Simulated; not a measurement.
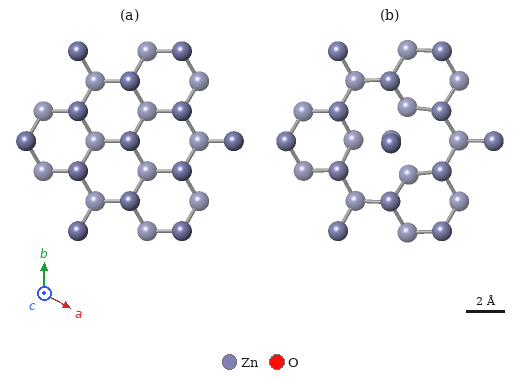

Left: perfect ZnO. Right: the same region with one point defect, after relaxing the atoms in a supercell of 96 sites. Style: ball-and-stick. Shown: the atoms within 6.0 Å of one point, in a slice 4.2 Å thick across the line of sight, along the c axis.

The calculation used an electronic-structure code, DFT, PBEsol, PAW, plane waves. (plane-wave cutoff 420 eV; k-point mesh 1 × 1 × 1; mesh shifted by (0.25, 0.25, 0.25); collinear spin) Fermi-Dirac smearing of 0.01 eV. A uniform background neutralises the charged cell. The axes drawn are those of the host's conventional cell.

Question: Which defect is it?

Answer: An oxygen atom is replaced by zinc.

The charge state of the cell is −1.

Question: What does the relaxation do around it?

Answer: In the host the O atom has 4 Zn at 1.97 Å; the Zn atom ends with 4 Zn at 2.37 to 2.44 Å, 1 O at 2.80 Å. Of the host's atoms, a zinc atom moves furthest from its site, by 0.92 Å. The Zn atom itself moves 0.53 Å from where it was put. The cell's net moment is 1.00 μB.

Limits of the set-up: the cell is charged, on a uniform background, and energies carry no finite-size correction.

The PBEsol relaxation behind this (96 atoms in its input) took 14 s (wall time) on one NVIDIA GB200 GPU, with 8 threads of Arm Neoverse V2. Command: `dft run in.yaml --threads 8 --pin off --max-ram 118750MiB --runs-dir r --events-out ev --progress --plain --backend cuda --devices 0, --max-vram 170GiB`. The machine was shared, and the program was a development build.
